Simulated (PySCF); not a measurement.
# C₄H₁₂BN: NMR shifts at several levels of theory, part 2 of 2

PySCF 2.14.0. Atoms count from 0. The steps go on from the part before.

## (6) NMR shieldings: CAM-B3LYP/pcSseg-1

Job settings and geometry (Å):

```
{"job": {"kind": "nmr", "xc": "CAM-B3LYP", "basis": "pcSseg-1", "pop": false}, "charge": 0, "multiplicity": 1}
C      1.570704     0.697749    -1.119650
B      1.068095     0.032476     0.225865
N      1.987424    -0.254717     1.240820
C     -0.471168    -0.324294     0.454227
C     -1.340514     0.935490     0.435988
C     -0.965009    -1.340128    -0.578554
H      1.029013     1.637380    -1.318691
H      2.648683     0.922942    -1.132675
H      1.356943     0.039911    -1.978854
H      1.720575    -0.681174     2.118737
H      2.976619    -0.054809     1.168094
H     -0.574046    -0.787022     1.454654
H     -2.398473     0.700585     0.642256
H     -1.305589     1.430652    -0.548316
H     -1.013634     1.673596     1.185771
H     -0.915655    -0.927366    -1.599574
H     -0.364445    -2.263725    -0.569040
H     -2.014693    -1.626103    -0.395922
```

With the program's defaults for keys left out, this is: GIAO CAM-B3LYP/pcSseg-1 NMR shielding, non-relativistic, gas phase.

Log:

```text
coarse grid: 13936 points
cycle   1  E = -239.0475321101  dE =  4.744e-01  |g| = 4.658e-01  |ddm| = 3.411e+00
cycle   2  E = -239.0629844948  dE = -1.545e-02  |g| = 4.255e-01  |ddm| = 6.768e-01
cycle   3  E = -239.1041573873  dE = -4.117e-02  |g| = 3.537e-02  |ddm| = 3.193e-01
cycle   4  E = -239.1043395786  dE = -1.822e-04  |g| = 2.538e-02  |ddm| = 3.923e-02
cycle   5  E = -239.1044776762  dE = -1.381e-04  |g| = 3.139e-03  |ddm| = 1.691e-02
cycle   6  E = -239.1044799812  dE = -2.305e-06  |g| = 9.275e-04  |ddm| = 3.425e-03
final grid: 131496 points
cycle   7  E = -239.1492560725  dE = -3.265e-05  |g| = 5.315e-03  |ddm| = 1.630e-02
cycle   8  E = -239.1492568994  dE = -8.269e-07  |g| = 5.084e-03  |ddm| = 7.010e-03
cycle   9  E = -239.1492627326  dE = -5.833e-06  |g| = 2.771e-04  |ddm| = 3.388e-03
cycle  10  E = -239.1492627433  dE = -1.065e-08  |g| = 1.989e-04  |ddm| = 3.061e-04
cycle  11  E = -239.1492627517  dE = -8.404e-09  |g| = 2.465e-05  |ddm| = 1.338e-04
cycle  12  E = -239.1492627518  dE = -1.752e-10  |g| = 9.473e-06  |ddm| = 3.213e-05
converged SCF energy = -239.1492627518

GIAO shielding tensors (ppm)
atom      isotropic    diamagn.    paramagn.     s11        s22        s33       span
  0 C      182.535     251.415     -68.880    175.959    181.204    190.442     14.483
  1 B       50.507     192.701    -142.194     14.057     24.780    112.684     98.627
  2 N      159.546     315.733    -156.186     81.616    181.977    215.046    133.430
  3 C      158.502     247.408     -88.905    152.483    157.045    165.979     13.497
  4 C      161.220     246.690     -85.470    149.895    151.347    182.419     32.524
  5 C      161.242     246.581     -85.339    149.845    151.581    182.300     32.454
  6 H       30.878      31.389      -0.511     26.097     30.553     35.985      9.888
  7 H       31.522      30.223       1.299     27.387     29.560     37.619     10.232
  8 H       30.912      31.159      -0.248     26.182     30.409     36.143      9.961
  9 H       27.937      31.673      -3.737     22.828     25.842     35.140     12.312
 10 H       27.899      30.228      -2.329     22.667     25.318     35.711     13.043
 11 H       30.834      33.778      -2.944     28.387     28.575     35.539      7.152
 12 H       30.328      30.099       0.229     26.417     27.779     36.788     10.371
 13 H       30.514      31.637      -1.123     26.638     29.797     35.108      8.470
 14 H       30.416      30.534      -0.118     26.089     28.229     36.930     10.842
 15 H       30.522      31.583      -1.061     26.657     29.821     35.087      8.430
 16 H       30.418      30.404       0.014     26.114     28.209     36.929     10.815
 17 H       30.336      30.028       0.307     26.409     27.796     36.803     10.394
```

It took 16 s on 1 thread, shared host.

In short: δ C3 23.9, C4 21.2, C0 -0.1, B1 48.8, H9 3.41, H12 0.91 ppm (means over like atoms).

## (7) Nuclear shieldings: wB97X-D/pcSseg-1

Same as in step 6 but for these lines:

```diff
@@ -1,2 +1,2 @@
-{"job": {"kind": "nmr", "xc": "CAM-B3LYP", "basis": "pcSseg-1", "pop": false}, "charge": 0, "multiplicity": 1}
+{"job": {"kind": "nmr", "xc": "wB97X-D", "basis": "pcSseg-1", "pop": false}, "charge": 0, "multiplicity": 1}
 C      1.570704     0.697749    -1.119650
```

With the program's defaults for keys left out, this is: GIAO wB97X-D/pcSseg-1 NMR shielding, non-relativistic, gas phase.

Log:

```text
coarse grid: 13936 points
cycle   1  E = -239.1326510840  dE =  5.271e-01  |g| = 4.124e-01  |ddm| = 3.401e+00
cycle   2  E = -239.1551438070  dE = -2.249e-02  |g| = 3.319e-01  |ddm| = 5.461e-01
cycle   3  E = -239.1791331661  dE = -2.399e-02  |g| = 3.463e-02  |ddm| = 2.276e-01
cycle   4  E = -239.1793790368  dE = -2.459e-04  |g| = 2.238e-02  |ddm| = 4.301e-02
cycle   5  E = -239.1794909887  dE = -1.120e-04  |g| = 2.512e-03  |ddm| = 1.630e-02
cycle   6  E = -239.1794929695  dE = -1.981e-06  |g| = 8.494e-04  |ddm| = 3.869e-03
final grid: 131496 points
cycle   7  E = -239.2142018201  dE = -1.850e-04  |g| = 6.586e-03  |ddm| = 3.789e-02
cycle   8  E = -239.2142051535  dE = -3.333e-06  |g| = 6.189e-03  |ddm| = 9.152e-03
cycle   9  E = -239.2142125765  dE = -7.423e-06  |g| = 5.671e-04  |ddm| = 3.227e-03
cycle  10  E = -239.2142126566  dE = -8.004e-08  |g| = 3.496e-04  |ddm| = 1.013e-03
cycle  11  E = -239.2142126888  dE = -3.226e-08  |g| = 4.603e-05  |ddm| = 3.758e-04
cycle  12  E = -239.2142126899  dE = -1.028e-09  |g| = 1.800e-05  |ddm| = 1.122e-04
cycle  13  E = -239.2142126900  dE = -1.232e-10  |g| = 4.131e-06  |ddm| = 3.022e-05
converged SCF energy = -239.2142126900

GIAO shielding tensors (ppm)
atom      isotropic    diamagn.    paramagn.     s11        s22        s33       span
  0 C      184.309     253.046     -68.738    177.757    183.614    191.555     13.799
  1 B       55.557     192.709    -137.153     21.034     31.262    114.375     93.341
  2 N      161.790     316.888    -155.098     86.207    184.315    214.848    128.641
  3 C      162.025     248.442     -86.417    157.090    160.341    168.645     11.555
  4 C      163.364     247.811     -84.447    152.619    153.799    183.673     31.053
  5 C      163.391     247.698     -84.307    152.561    154.043    183.569     31.008
  6 H       30.945      31.605      -0.660     26.123     30.572     36.139     10.016
  7 H       31.561      30.401       1.160     27.360     29.555     37.768     10.407
  8 H       30.978      31.370      -0.392     26.208     30.426     36.300     10.093
  9 H       28.011      31.796      -3.784     22.844     25.928     35.261     12.416
 10 H       27.987      30.284      -2.297     22.705     25.401     35.855     13.150
 11 H       30.907      34.050      -3.142     28.447     28.551     35.723      7.275
 12 H       30.390      30.281       0.108     26.412     27.798     36.958     10.546
 13 H       30.576      31.790      -1.214     26.640     29.819     35.270      8.630
 14 H       30.485      30.677      -0.192     26.094     28.253     37.108     11.015
 15 H       30.583      31.732      -1.149     26.657     29.843     35.248      8.591
 16 H       30.486      30.547      -0.061     26.118     28.233     37.106     10.987
 17 H       30.398      30.208       0.190     26.405     27.815     36.975     10.570
```

Wall time 16 s (1 thread, shared host).

Key values: δ C3 22.5, C4 21.2, C0 0.2, B1 46.1, H9 3.38, H12 0.89 ppm (means over like atoms).

## (8) Shielding tensors: LC-wPBE/pcSseg-1

Same as in step 7 but for these lines:

```diff
@@ -1,2 +1,2 @@
-{"job": {"kind": "nmr", "xc": "wB97X-D", "basis": "pcSseg-1", "pop": false}, "charge": 0, "multiplicity": 1}
+{"job": {"kind": "nmr", "xc": "LC-wPBE", "basis": "pcSseg-1", "pop": false}, "charge": 0, "multiplicity": 1}
 C      1.570704     0.697749    -1.119650
```

Level: GIAO LC-wPBE/pcSseg-1 NMR shielding, non-relativistic, gas phase.

Log:

```text
coarse grid: 13936 points
cycle   1  E = -239.0641408975  dE =  6.495e-01  |g| = 3.730e-01  |ddm| = 3.375e+00
cycle   2  E = -239.0925398479  dE = -2.840e-02  |g| = 2.437e-01  |ddm| = 4.400e-01
cycle   3  E = -239.1046027141  dE = -1.206e-02  |g| = 4.510e-02  |ddm| = 1.659e-01
cycle   4  E = -239.1051212581  dE = -5.185e-04  |g| = 1.900e-02  |ddm| = 5.249e-02
cycle   5  E = -239.1052030658  dE = -8.181e-05  |g| = 2.515e-03  |ddm| = 1.526e-02
cycle   6  E = -239.1052054043  dE = -2.339e-06  |g| = 7.611e-04  |ddm| = 4.377e-03
final grid: 131496 points
cycle   7  E = -239.1432937633  dE = -4.992e-05  |g| = 5.966e-03  |ddm| = 2.358e-02
cycle   8  E = -239.1432983616  dE = -4.598e-06  |g| = 4.677e-03  |ddm| = 6.760e-03
cycle   9  E = -239.1433028583  dE = -4.497e-06  |g| = 3.571e-04  |ddm| = 2.686e-03
cycle  10  E = -239.1433029037  dE = -4.538e-08  |g| = 2.408e-04  |ddm| = 4.183e-04
cycle  11  E = -239.1433029079  dE = -4.184e-09  |g| = 2.366e-05  |ddm| = 1.842e-04
cycle  12  E = -239.1433029082  dE = -3.271e-10  |g| = 1.090e-05  |ddm| = 5.504e-05
converged SCF energy = -239.1433029082

GIAO shielding tensors (ppm)
atom      isotropic    diamagn.    paramagn.     s11        s22        s33       span
  0 C      187.514     253.030     -65.516    180.473    187.238    194.832     14.359
  1 B       53.086     192.005    -138.919     16.101     25.520    117.637    101.536
  2 N      164.200     316.352    -152.152     84.602    191.050    216.947    132.345
  3 C      168.054     248.267     -80.213    163.921    165.931    174.311     10.390
  4 C      168.835     247.543     -78.708    158.764    159.915    187.826     29.062
  5 C      168.862     247.430     -78.568    158.690    160.168    187.727     29.036
  6 H       30.871      31.426      -0.554     25.928     30.451     36.235     10.307
  7 H       31.435      30.371       1.064     27.041     29.401     37.862     10.821
  8 H       30.907      31.204      -0.296     26.015     30.303     36.403     10.387
  9 H       27.900      31.732      -3.832     22.680     25.799     35.219     12.539
 10 H       27.879      30.272      -2.393     22.569     25.258     35.812     13.243
 11 H       30.830      34.086      -3.256     28.231     28.276     35.983      7.752
 12 H       30.367      30.239       0.129     26.173     27.723     37.206     11.033
 13 H       30.533      31.560      -1.027     26.431     29.681     35.487      9.056
 14 H       30.488      30.575      -0.086     25.913     28.185     37.367     11.454
 15 H       30.539      31.502      -0.963     26.449     29.703     35.464      9.015
 16 H       30.490      30.452       0.039     25.940     28.165     37.366     11.426
 17 H       30.375      30.164       0.211     26.165     27.739     37.221     11.056
```

Run time: 23 s. Hardware: 1 thread, shared host.

In short: δ C3 20.5, C4 19.7, C0 1.0, B1 48.1, H9 3.44, H12 0.86 ppm (means over like atoms).

## (9) Run by run: NMR shifts

Shifts (ppm) of some atoms, chosen among heavy atoms and hydrogens apart, means over like atoms, with basis size and wall time:

```csv
run,C3,C4,C0,H9,H11,B1,N2,functions,time
WP04/pcSseg-1,25.5,22.1,1.6,3.28,0.50,47.4,93.5,162,12 s
B97-2/pcSseg-1,23.9,21.5,0.5,3.40,0.54,45.1,101.9,162,12 s
BHandHLYP/pcSseg-1,22.9,21.1,0.4,3.34,0.43,48.8,102.0,162,12 s
CAM-B3LYP/pcSseg-1,23.9,21.2,-0.1,3.41,0.49,48.8,107.7,162,16 s
wB97X-D/pcSseg-1,22.5,21.2,0.2,3.38,0.47,46.1,102.2,162,16 s
LC-wPBE/pcSseg-1,20.5,19.7,1.0,3.44,0.50,48.1,103.5,162,23 s
```

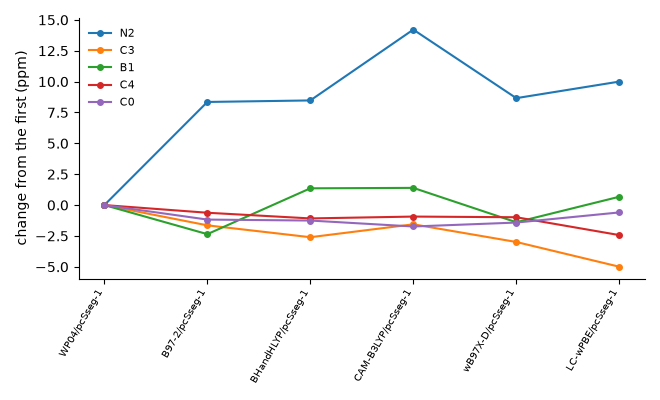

How five of the tabulated atoms move from run to run.

## (10) Summary of results

What follows sums up all 2 parts.

| quantity | value |
| --- | --- |
| rotational constants (main isotopes) | 4.17, 2.31, 2.21 GHz |
| 13C shifts against TMS (WP04/pcSseg-1, means over atoms taken as alike) | 25.5, 22.1, 1.6 ppm |
| 1H shifts against TMS (WP04/pcSseg-1, means over atoms taken as alike) | 3.28, 0.87, 0.50, 0.21 ppm |
| 11B shifts against BF3·OEt2 (WP04/pcSseg-1) | 47.4 ppm |
| 15N shifts against NH3 (WP04/pcSseg-1) | 93.5 ppm |
| range of the shift of N2 | 93.5 to 107.7 ppm |

In words: Single values in the summary come from the first run of each kind that ended normally (WP04/pcSseg-1), which need not be the best level. The optimisation took 3 steps and gained 0.054 eV; among the close pairs (by a distance rule), B1–N2 changed most, from 1.384 to 1.399 Å. At WP04/pcSseg-1: The widest tensor belongs to N2: span 123 ppm, with a paramagnetic part of -165 ppm. Across the 6 runs the shift of N2 moves most, between 93.5 (WP04/pcSseg-1) and 107.7 ppm (CAM-B3LYP/pcSseg-1).
